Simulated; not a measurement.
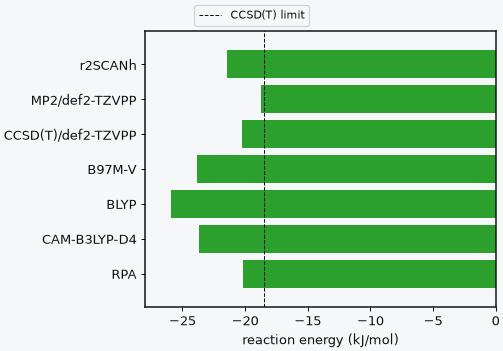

Electronic reaction energy of CH₇BFGeN (C[N]([GeH3])BF) + GeNH₅O ([NH2][GeH2][OH]) → BGeNH₅OF ([NH2][GeH2][O]BF) + CH₇GeN (C[NH][GeH3]) (SMILES in brackets) at several levels (functionals in def2-TZVPP unless a basis is named), isolated molecules at PBE0-D4 triple-zeta geometries, minima by their frequencies, no zero-point or thermal terms. The line is frozen-core CCSD(T) at the basis limit (MP2 extrapolated from triple and quadruple zeta, plus CCSD(T) less MP2 in a smaller set). RPA holds a correlation term that converges slowly with the basis, so part of the distance to the limit is basis error. No dispersion term is added to r2SCANh and BLYP. The distance of MP2/def2-TZVPP and CCSD(T)/def2-TZVPP to the limit includes basis error.

**What range do the values span, the line included?**

From −25.9 kJ/mol (BLYP) to −18.5 kJ/mol (CCSD(T) limit).

**Which level comes closest to the line (CCSD(T) limit), and which misses most?**

Closest MP2/def2-TZVPP (−18.7 kJ/mol), against −18.5 kJ/mol; farthest BLYP (−25.9 kJ/mol).

Caveats: no scalar relativity up to krypton; outer-core shells are correlated without core-valence functions, which makes the correlated values less sure; one conformer of each flexible molecule.
